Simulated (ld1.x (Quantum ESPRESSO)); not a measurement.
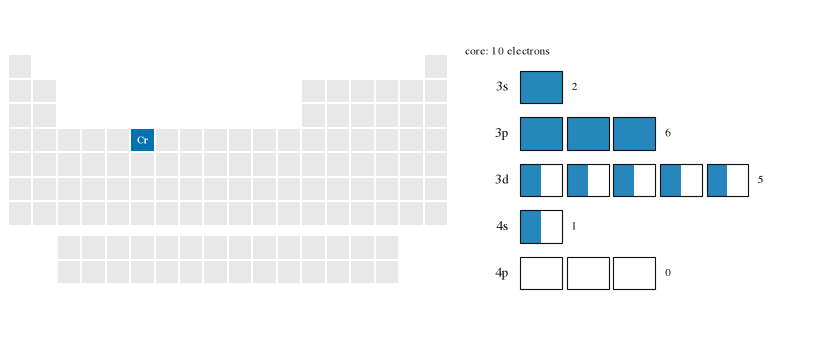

Fig. 1: Left, the place of chromium in the periodic table; right, the valence shells of the reference configuration: a box for each of the 2l + 1 orbitals, shaded by the share of the shell that is filled, with the electron count at the right.

## Pseudopotential generation: Cr (part 1 of 2)

- system: chromium (Cr, Z = 24), core [Ne], reference valence 3s2 3p6 3d5 4s1 4p0, valence charge 14.
- method: ultrasoft potential, BLYP, non-relativistic, made with ld1.x (Quantum ESPRESSO) 7.5

### The input
```
 &input
   title='Cr', zed=24., rel=0, dft='BLYP', iswitch=3,
   config='[Ar] 3d5 4s1 4p0 4f-2',
   nld=4, rlderiv=2.55, eminld=-7.0, emaxld=5.0, deld=0.02
 /
 &inputp
   pseudotype=3, tm=.true., lloc=-1, rcloc=1.36,
   nlcc=.true., new_core_ps=.true., rcore=1.50,
   file_pseudopw='Cr.UPF', file_wfcaegen='ae.wfc', file_wfcncgen='nc.wfc', file_beta='beta', file_chi='chi', file_wfcusgen='us.wfc'
 /
8
3S  1  0   2.00   0.00  1.56  1.80  0.0
4S  2  0   1.00   0.00  1.56  1.80  0.0
3P  2  1   6.00   0.00  2.18  2.36  0.0
4P  3  1   0.00   0.00  2.18  2.36  0.0
3D  3  2   5.00   0.00  1.62  2.18  0.0
3D  3  2   0.00   0.40  1.62  2.18  0.0
4F  4  3  -2.00   0.30  1.56  1.80  0.0
4F  4  3  -2.00   1.35  1.56  1.80  0.0
 &test
   configts(1)='3s2 3p6 3d5 4s1 4p0'
 /
```

### Input of the test run
```
 &input
   title='Cr', zed=24., rel=0, dft='BLYP', iswitch=2,
   config='[Ar] 3d5 4s1 4p0 4f-2'
 /
 &test
   file_pseudo='Cr.UPF', nconf=8,
   configts(1)='3s2 3p6 3d5 4s1 4p0',
   configts(2)='3s2 3p6 3d5 4s0 4p0',
   configts(3)='3s2 3p6 3d4 4s0 4p0',
   configts(4)='3s2 3p6 3d3 4s0 4p0',
   configts(5)='3s2 3p6 3d5.5 4s0.5 4p0',
   configts(6)='3s2 3p6 3d4 4s1 4p1',
   configts(7)='3s2 3p6 3d4 4s2 4p0',
   configts(8)='3s2 3p6 3d6 4s0 4p0'
 /
```

Launched with:
```bash
ld1.x < Cr.in > Cr.out
```

### Log
```
     Program LD1 v.7.5
     --------------------------- All-electron run ----------------------------

     Cr

     atomic number is 24.00
     dft =BLYP   lsd =0 sic =0 latt =0  beta=0.20 tr2=1.0E-14
     Exchange-correlation= BLYP
                           (   1   3   1   3   0   0   0)
     mesh =1183 r(mesh) =  99.18097 a.u. xmin = -7.00 dx = 0.01250
     1 Ry =  13.60569312 eV

     n l     nl                  e(Ry)          e(Ha)          e(eV)
     1 0     1S 1( 2.00)      -428.9495      -214.4747     -5836.1547
     2 0     2S 1( 2.00)       -48.3499       -24.1750      -657.8339
     2 1     2P 1( 6.00)       -41.1013       -20.5506      -559.2114
     3 0     3S 1( 2.00)        -5.3121        -2.6561       -72.2749
     3 1     3P 1( 6.00)        -3.3031        -1.6515       -44.9405
     3 2     3D 1( 5.00)        -0.2152        -0.1076        -2.9285
     4 0     4S 1( 1.00)        -0.2853        -0.1426        -3.8815
     4 1     4P 1( 0.00)        -0.0695        -0.0347        -0.9452

     final scf error:  4.9E-15 reached in  35 iterations

     Etot =   -2088.648047 Ry,   -1044.324023 Ha,  -28417.504367 eV

     Ekin =    2086.982405 Ry,    1043.491203 Ha,   28394.842158 eV
     Encl =   -4962.517454 Ry,   -2481.258727 Ha,  -67518.489597 eV
     Eh   =     884.032003 Ry,     442.016002 Ha,   12027.868147 eV
     Exc  =     -97.145001 Ry,     -48.572501 Ha,   -1321.725075 eV

     normalization and overlap integrals

     s(1S/1S) =  1.000000  <r> =   0.0642  <r2> =    0.0055  r(max) =   0.0422
     s(2S/2S) =  1.000000  <r> =   0.2961  <r2> =    0.1035  r(max) =   0.2458
     s(2P/2P) =  1.000000  <r> =   0.2609  <r2> =    0.0838  r(max) =   0.1988
     s(3S/3S) =  1.000000  <r> =   0.9101  <r2> =    0.9576  r(max) =   0.7862
     s(3P/3P) =  1.000000  <r> =   0.9692  <r2> =    1.1115  r(max) =   0.7961
     s(3D/3D) =  1.000000  <r> =   1.5077  <r2> =    3.2885  r(max) =   0.8369
     s(4S/4S) =  1.000000  <r> =   3.4691  <r2> =   14.0801  r(max) =   2.7786
     s(4P/4P) =  1.000000  <r> =   5.3766  <r2> =   35.1263  r(max) =   3.9926

     ------------------------ End of All-electron run ------------------------

     --------------------- Generating US pseudopotential ---------------------

      Generating local potential from pseudized AE potential:
      Matching radius rcloc =   1.3600

      Local pseudo, rcloc= 1.346 Estimated cut-off energy=    13.73 Ry

      Computing core charge for nlcc:

       r > 1.51 : true rho core
      Core charge pseudized with two Bessel functions
      Integrated core pseudo-charge :   0.00

      Wfc   3S  rcut= 1.564  Using Troullier-Martins method
      Wfc-us  3S rcutus= 1.817  Estimated cut-off energy=    17.08 Ry

      Wfc   4S  rcut= 1.564  Using Troullier-Martins method
      Wfc-us  4S rcutus= 1.817  Estimated cut-off energy=    35.29 Ry

      Wfc   3P  rcut= 2.164  Using Troullier-Martins method
      Wfc-us  3P rcutus= 2.333  Estimated cut-off energy=    16.36 Ry

      Wfc   4P  rcut= 2.164  Using Troullier-Martins method
      Wfc-us  4P rcutus= 2.333  Estimated cut-off energy=    12.67 Ry

      Wfc   3D  rcut= 1.603  Using Troullier-Martins method
      Wfc-us  3D rcutus= 2.164  Estimated cut-off energy=    24.75 Ry

      Wfc   3D  rcut= 1.603  Using Troullier-Martins method
      Wfc-us  3D rcutus= 2.164  Estimated cut-off energy=    40.43 Ry

      Wfc   4F  rcut= 1.564  Using Troullier-Martins method
      Wfc-us  4F rcutus= 1.817  Estimated cut-off energy=    42.13 Ry

      Wfc   4F  rcut= 1.564  Using Troullier-Martins method
      Wfc-us  4F rcutus= 1.817  Estimated cut-off energy=    42.91 Ry

     ------------------- End of pseudopotential generation -------------------

     --------------------------- All-electron run ----------------------------

     Cr

     atomic number is 24.00
     dft =BLYP   lsd =0 sic =0 latt =0  beta=0.20 tr2=1.0E-14
     Exchange-correlation= BLYP
                           (   1   3   1   3   0   0   0)
     mesh =1183 r(mesh) =  99.18097 a.u. xmin = -7.00 dx = 0.01250
     1 Ry =  13.60569312 eV

     n l     nl                  e(Ry)          e(Ha)          e(eV)
     1 0     1S 1( 2.00)      -428.9495      -214.4747     -5836.1547
     2 0     2S 1( 2.00)       -48.3499       -24.1750      -657.8339
     2 1     2P 1( 6.00)       -41.1013       -20.5506      -559.2114
     3 0     3S 1( 2.00)        -5.3121        -2.6561       -72.2749
     3 1     3P 1( 6.00)        -3.3031        -1.6515       -44.9405
     3 2     3D 1( 5.00)        -0.2152        -0.1076        -2.9285
     4 0     4S 1( 1.00)        -0.2853        -0.1426        -3.8815
     4 1     4P 1( 0.00)        -0.0695        -0.0347        -0.9452

     final scf error:  4.9E-15 reached in  35 iterations

     Etot =   -2088.648047 Ry,   -1044.324023 Ha,  -28417.504367 eV

     Ekin =    2086.982405 Ry,    1043.491203 Ha,   28394.842158 eV
     Encl =   -4962.517454 Ry,   -2481.258727 Ha,  -67518.489597 eV
     Eh   =     884.032003 Ry,     442.016002 Ha,   12027.868147 eV
     Exc  =     -97.145001 Ry,     -48.572501 Ha,   -1321.725075 eV

     normalization and overlap integrals

     s(1S/1S) =  1.000000  <r> =   0.0642  <r2> =    0.0055  r(max) =   0.0422
     s(2S/2S) =  1.000000  <r> =   0.2961  <r2> =    0.1035  r(max) =   0.2458
     s(2P/2P) =  1.000000  <r> =   0.2609  <r2> =    0.0838  r(max) =   0.1988
     s(3S/3S) =  1.000000  <r> =   0.9101  <r2> =    0.9576  r(max) =   0.7862
     s(3P/3P) =  1.000000  <r> =   0.9692  <r2> =    1.1115  r(max) =   0.7961
     s(3D/3D) =  1.000000  <r> =   1.5077  <r2> =    3.2885  r(max) =   0.8369
     s(4S/4S) =  1.000000  <r> =   3.4691  <r2> =   14.0801  r(max) =   2.7786
     s(4P/4P) =  1.000000  <r> =   5.3766  <r2> =   35.1263  r(max) =   3.9926

     ------------------------ End of All-electron run ------------------------

     Computing logarithmic derivative in   2.56181

       Warning: n=2, l=1 expected 0 nodes, found 1
       Setting wfc to zero for this iteration
       (This warning will only be printed once per wavefunction)

     Message from routine run_pseudo:
     Warning: convergence not achieved

       Warning: n=3, l=1 expected 1 nodes, found 2
       Setting wfc to zero for this iteration
       (This warning will only be printed once per wavefunction)

       Zero norm: self consistency problem; state:  5 (l=  1, j=0.0)
     Computing logarithmic derivative in   2.56181
     Computing the partial wave expansion
     R is outside the sphere for l=    0 j= 0.00
     R is outside the sphere for l=    0 j= 0.00
     R is outside the sphere for l=    1 j= 0.00
     R is outside the sphere for l=    1 j= 0.00
     R is outside the sphere for l=    2 j= 0.00
     R is outside the sphere for l=    2 j= 0.00
     R is outside the sphere for l=    3 j= 0.00
     R is outside the sphere for l=    3 j= 0.00

     ---------------------- Testing the pseudopotential ----------------------

     Cr

     atomic number is 24.00   valence charge is 14.00
     dft =BLYP   lsd =0 sic =0 latt =0  beta=0.20 tr2=1.0E-14
     mesh =1183 r(mesh) =  99.18097 xmin = -7.00 dx = 0.01250

     n l     nl             e AE (Ry)        e PS (Ry)    De AE-PS (Ry)
     1 0     3S   1( 2.00)       -5.31211       -5.37493        0.06282  !
     2 1     3P   1( 6.00)       -3.30307       -3.36641        0.06335  !
     3 2     3D   1( 5.00)       -0.21524       -0.27427        0.05902  !
     2 0     4S   1( 1.00)       -0.28529       -0.21933       -0.06595  !
     3 1     4P   1( 0.00)       -0.06947       -0.06947        0.00000

     eps = 1.7E-11  iter =201

     Etot =   -2088.648047 Ry,   -1044.324023 Ha,  -28417.504367 eV
     Etotps =  -169.994888 Ry,     -84.997444 Ha,   -2312.898279 eV

     Ekin =      16.744983 Ry,       8.372491 Ha,     227.827099 eV
     Encl =    -358.845443 Ry,    -179.422721 Ha,   -4882.340970 eV
     Ehrt =     143.176063 Ry,      71.588031 Ha,    1948.009575 eV
     Ecxc =     -19.266213 Ry,      -9.633107 Ha,    -262.130183 eV
     (Ecc =      -0.000358 Ry,      -0.000179 Ha,      -0.004867 eV)
     Epseu=      48.195722 Ry,      24.097861 Ha,     655.736199 eV

     ---------------------- End of pseudopotential test ----------------------
```

### Output of the test run (extracts)
```
     ---------------------- Testing the pseudopotential ----------------------

     Cr

     atomic number is 24.00   valence charge is 14.00
     dft =BLYP   lsd =0 sic =0 latt =0  beta=0.20 tr2=1.0E-14
     mesh =1183 r(mesh) =  99.18097 xmin = -7.00 dx = 0.01250

     n l     nl             e AE (Ry)        e PS (Ry)    De AE-PS (Ry)
     1 0     3S   1( 2.00)       -5.31211       -5.37493        0.06282  !
     2 1     3P   1( 6.00)       -3.30307       -3.36641        0.06335  !
     3 2     3D   1( 5.00)       -0.21524       -0.27427        0.05902  !
     2 0     4S   1( 1.00)       -0.28529       -0.21933       -0.06595  !
     3 1     4P   1( 0.00)       -0.06947       -0.06947        0.00000

     eps = 4.1E-12  iter =201

     Etot =   -2088.648047 Ry,   -1044.324023 Ha,  -28417.504367 eV
     Etotps =  -169.994888 Ry,     -84.997444 Ha,   -2312.898280 eV

     Ekin =      16.744983 Ry,       8.372491 Ha,     227.827099 eV
     Encl =    -358.845443 Ry,    -179.422721 Ha,   -4882.340970 eV
     Ehrt =     143.176063 Ry,      71.588031 Ha,    1948.009575 eV
     Ecxc =     -19.266213 Ry,      -9.633107 Ha,    -262.130183 eV
     (Ecc =      -0.000358 Ry,      -0.000179 Ha,      -0.004867 eV)
     Epseu=      48.195722 Ry,      24.097861 Ha,     655.736199 eV

     ---------------------- End of pseudopotential test ----------------------

     ---------------------- Testing the pseudopotential ----------------------

     Cr

     atomic number is 24.00   valence charge is 14.00
     dft =BLYP   lsd =0 sic =0 latt =0  beta=0.20 tr2=1.0E-14
     mesh =1183 r(mesh) =  99.18097 xmin = -7.00 dx = 0.01250

     n l     nl             e AE (Ry)        e PS (Ry)    De AE-PS (Ry)
     1 0     3S   1( 2.00)       -5.83350       -5.82935       -0.00415
     2 1     3P   1( 6.00)       -3.82656       -3.82520       -0.00135
     3 2     3D   1( 5.00)       -0.73353       -0.73278       -0.00076
     2 0     4S   1( 0.00)       -0.73323       -0.59557       -0.13766  !
     3 1     4P   1( 0.00)       -0.44807       -0.44807        0.00000

     eps = 3.1E-12  iter =201

     Etot =   -2088.144620 Ry,   -1044.072310 Ha,  -28410.654900 eV
     Etotps =  -169.591291 Ry,     -84.795645 Ha,   -2307.407055 eV
     dEtot_ae =       0.503427 Ry
     dEtot_ps =       0.403598 Ry,   Delta E=       0.099829 Ry

     Ekin =      16.561714 Ry,       8.280857 Ha,     225.333603 eV
     Encl =    -352.618368 Ry,    -176.309184 Ha,   -4797.617304 eV
     Ehrt =     136.990388 Ry,      68.495194 Ha,    1863.849178 eV
     Ecxc =     -19.078128 Ry,      -9.539064 Ha,    -259.571157 eV
     (Ecc =      -0.000358 Ry,      -0.000179 Ha,      -0.004867 eV)
     Epseu=      48.553103 Ry,      24.276552 Ha,     660.598625 eV

     ---------------------- End of pseudopotential test ----------------------

     ---------------------- Testing the pseudopotential ----------------------

     Cr

     atomic number is 24.00   valence charge is 14.00
     dft =BLYP   lsd =0 sic =0 latt =0  beta=0.20 tr2=1.0E-14
     mesh =1183 r(mesh) =  99.18097 xmin = -7.00 dx = 0.01250

     n l     nl             e AE (Ry)        e PS (Ry)    De AE-PS (Ry)
     1 0     3S   1( 2.00)       -6.87525       -6.89345        0.01820  !
     2 1     3P   1( 6.00)       -4.85631       -4.86808        0.01178  !
     3 2     3D   1( 4.00)       -1.69167       -1.70116        0.00949  !
     2 0     4S   1( 0.00)       -1.37622       -1.15287       -0.22336  !
     3 1     4P   1( 0.00)       -1.00429       -1.00429        0.00000

     eps = 1.4E-11  iter =201

     Etot =   -2086.954812 Ry,   -1043.477406 Ha,  -28394.466738 eV
     Etotps =  -168.398662 Ry,     -84.199331 Ha,   -2291.180517 eV
     dEtot_ae =       1.693235 Ry
     dEtot_ps =       1.596226 Ry,   Delta E=       0.097008 Ry

     Ekin =      15.794133 Ry,       7.897066 Ha,     214.890121 eV
     Encl =    -337.167435 Ry,    -168.583718 Ha,   -4587.396653 eV
     Ehrt =     124.014822 Ry,      62.007411 Ha,    1687.307614 eV
     Ecxc =     -18.199842 Ry,      -9.099921 Ha,    -247.621459 eV
     (Ecc =      -0.000358 Ry,      -0.000179 Ha,      -0.004867 eV)
     Epseu=      47.159660 Ry,      23.579830 Ha,     641.639859 eV

     ---------------------- End of pseudopotential test ----------------------

     ---------------------- Testing the pseudopotential ----------------------

     Cr

     atomic number is 24.00   valence charge is 14.00
     dft =BLYP   lsd =0 sic =0 latt =0  beta=0.20 tr2=1.0E-14
     mesh =1183 r(mesh) =  99.18097 xmin = -7.00 dx = 0.01250

     n l     nl             e AE (Ry)        e PS (Ry)    De AE-PS (Ry)
     1 0     3S   1( 2.00)       -8.16455       -8.23839        0.07384  !
     2 1     3P   1( 6.00)       -6.12677       -6.17112        0.04435  !
     3 2     3D   1( 3.00)       -2.89022       -2.93080        0.04058  !
     2 0     4S   1( 0.00)       -2.14264       -1.80897       -0.33367  !
     3 1     4P   1( 0.00)       -1.69162       -1.69162        0.00000

     eps = 1.1E-11  iter =201

     Etot =   -2084.681495 Ry,   -1042.340748 Ha,  -28363.536686 eV
     Etotps =  -166.101988 Ry,     -83.050994 Ha,   -2259.932680 eV
     dEtot_ae =       3.966551 Ry
     dEtot_ps =       3.892900 Ry,   Delta E=       0.073652 Ry

     Ekin =      14.663628 Ry,       7.331814 Ha,     199.508821 eV
     Encl =    -317.194582 Ry,    -158.597291 Ha,   -4315.652147 eV
     Ehrt =     108.856408 Ry,      54.428204 Ha,    1481.066885 eV
     Ecxc =     -16.959549 Ry,      -8.479775 Ha,    -230.746424 eV
     (Ecc =      -0.000358 Ry,      -0.000179 Ha,      -0.004867 eV)
     Epseu=      44.532107 Ry,      22.266054 Ha,     605.890184 eV

     ---------------------- End of pseudopotential test ----------------------

     ---------------------- Testing the pseudopotential ----------------------

     Cr

     atomic number is 24.00   valence charge is 14.00
     dft =BLYP   lsd =0 sic =0 latt =0  beta=0.20 tr2=1.0E-14
     mesh =1183 r(mesh) =  99.18097 xmin = -7.00 dx = 0.01250

     n l     nl             e AE (Ry)        e PS (Ry)    De AE-PS (Ry)
     1 0     3S   1( 2.00)       -5.21428       -5.23612        0.02183  !
     2 1     3P   1( 6.00)       -3.20841       -3.23278        0.02437  !
     3 2     3D   1( 5.50)       -0.14256       -0.16628        0.02372  !
     2 0     4S   1( 0.50)       -0.26503       -0.19163       -0.07340  !
     3 1     4P   1( 0.00)       -0.06170       -0.06170        0.00000

     eps = 3.7E-12  iter =201

     Etot =   -2088.599099 Ry,   -1044.299549 Ha,  -28416.838397 eV
     Etotps =  -170.000912 Ry,     -85.000456 Ha,   -2312.980236 eV
     dEtot_ae =       0.048948 Ry
     dEtot_ps =      -0.006024 Ry,   Delta E=       0.054972 Ry

     Ekin =      16.863936 Ry,       8.431968 Ha,     229.445532 eV
     Encl =    -360.926623 Ry,    -180.463312 Ha,   -4910.656876 eV
     Ehrt =     144.891267 Ry,      72.445634 Ha,    1971.346119 eV
     Ecxc =     -19.426047 Ry,      -9.713023 Ha,    -264.304829 eV
     (Ecc =      -0.000358 Ry,      -0.000179 Ha,      -0.004867 eV)
     Epseu=      48.596555 Ry,      24.298278 Ha,     661.189819 eV

     ---------------------- End of pseudopotential test ----------------------

     ---------------------- Testing the pseudopotential ----------------------

     Cr

     atomic number is 24.00   valence charge is 14.00
     dft =BLYP   lsd =0 sic =0 latt =0  beta=0.20 tr2=1.0E-14
     mesh =1183 r(mesh) =  99.18097 xmin = -7.00 dx = 0.01250

     n l     nl             e AE (Ry)        e PS (Ry)    De AE-PS (Ry)
     1 0     3S   1( 2.00)       -5.71821       -6.30812        0.58991  !
     2 1     3P   1( 6.00)       -3.69948       -4.28051        0.58103  !
     3 2     3D   1( 4.00)       -0.55307       -1.12029        0.56721  !
     2 0     4S   1( 1.00)       -0.41583       -0.70373        0.28791  !
     3 1     4P   1( 1.00)       -0.14703       -0.14703        0.00000

     eps = 1.0E-12  iter =201

     Etot =   -2088.381239 Ry,   -1044.190620 Ha,  -28413.874268 eV
     Etotps =  -169.472851 Ry,     -84.736426 Ha,   -2305.795605 eV
     dEtot_ae =       0.266807 Ry
     dEtot_ps =       0.522037 Ry,   Delta E=      -0.255230 Ry

     Ekin =      16.099711 Ry,       8.049856 Ha,     219.047731 eV
     Encl =    -345.271089 Ry,    -172.635545 Ha,   -4697.652488 eV
     Ehrt =     131.326664 Ry,      65.663332 Ha,    1786.790295 eV
     Ecxc =     -18.477851 Ry,      -9.238926 Ha,    -251.403973 eV
     (Ecc =      -0.000358 Ry,      -0.000179 Ha,      -0.004867 eV)
     Epseu=      46.849714 Ry,      23.424857 Ha,     637.422830 eV

     ---------------------- End of pseudopotential test ----------------------

     ---------------------- Testing the pseudopotential ----------------------

     Cr

     atomic number is 24.00   valence charge is 14.00
     dft =BLYP   lsd =0 sic =0 latt =0  beta=0.20 tr2=1.0E-14
     mesh =1183 r(mesh) =  99.18097 xmin = -7.00 dx = 0.01250

     n l     nl             e AE (Ry)        e PS (Ry)    De AE-PS (Ry)
     1 0     3S   1( 2.00)       -5.60809       -5.79924        0.19115  !
     2 1     3P   1( 6.00)       -3.58933       -3.76991        0.18058  !
     3 2     3D   1( 4.00)       -0.44770       -0.61290        0.16520  !
     2 0     4S   1( 2.00)       -0.34877       -0.29070       -0.05807  !
     3 1     4P   1( 0.00)       -0.09836       -0.09836        0.00000

     eps = 4.7E-12  iter =201

     Etot =   -2088.640982 Ry,   -1044.320491 Ha,  -28417.408245 eV
     Etotps =  -169.818541 Ry,     -84.909270 Ha,   -2310.498955 eV
     dEtot_ae =       0.007065 Ry
     dEtot_ps =       0.176347 Ry,   Delta E=      -0.169282 Ry

     Ekin =      16.479957 Ry,       8.239979 Ha,     224.221238 eV
     Encl =    -352.334152 Ry,    -176.167076 Ha,   -4793.750348 eV
     Ehrt =     138.132792 Ry,      69.066396 Ha,    1879.392383 eV
     Ecxc =     -18.760076 Ry,      -9.380038 Ha,    -255.243832 eV
     (Ecc =      -0.000358 Ry,      -0.000179 Ha,      -0.004867 eV)
     Epseu=      46.662937 Ry,      23.331469 Ha,     634.881604 eV

     ---------------------- End of pseudopotential test ----------------------

     ---------------------- Testing the pseudopotential ----------------------

     Cr

     atomic number is 24.00   valence charge is 14.00
     dft =BLYP   lsd =0 sic =0 latt =0  beta=0.20 tr2=1.0E-14
     mesh =1183 r(mesh) =  99.18097 xmin = -7.00 dx = 0.01250

     n l     nl             e AE (Ry)        e PS (Ry)    De AE-PS (Ry)
     1 0     3S   1( 2.00)       -5.14894       -5.14431       -0.00463
     2 1     3P   1( 6.00)       -3.14542       -3.14401       -0.00141
     3 2     3D   1( 6.00)       -0.09759       -0.09727       -0.00032
     2 0     4S   1( 0.00)       -0.25513       -0.17337       -0.08176  !
     3 1     4P   1( 0.00)       -0.06032       -0.06032        0.00000

     eps = 2.6E-11  iter =201

     Etot =   -2088.528470 Ry,   -1044.264235 Ha,  -28415.877441 eV
     Etotps =  -169.974480 Ry,     -84.987240 Ha,   -2312.620609 eV
     dEtot_ae =       0.119577 Ry
     dEtot_ps =       0.020408 Ry,   Delta E=       0.099168 Ry

     Ekin =      16.962776 Ry,       8.481388 Ha,     230.790329 eV
     Encl =    -362.291381 Ry,    -181.145691 Ha,   -4929.225352 eV
     Ehrt =     146.040703 Ry,      73.020351 Ha,    1986.984982 eV
     Ecxc =     -19.531646 Ry,      -9.765823 Ha,    -265.741582 eV
     (Ecc =      -0.000358 Ry,      -0.000179 Ha,      -0.004867 eV)
     Epseu=      48.845069 Ry,      24.422534 Ha,     664.571014 eV

     ---------------------- End of pseudopotential test ----------------------
```

(Continued in part 2.) Outcome of the run: generated, but the overlap operator is not positive, so unusable; the Bessel test doesn't meet the 3p level; the pseudo-atom misses its reference levels by up to 0.90 eV (4s); ld1.x warns of wrong node counts.

The run behind this took 5.7 s (wall time) on one thread (processor not recorded).
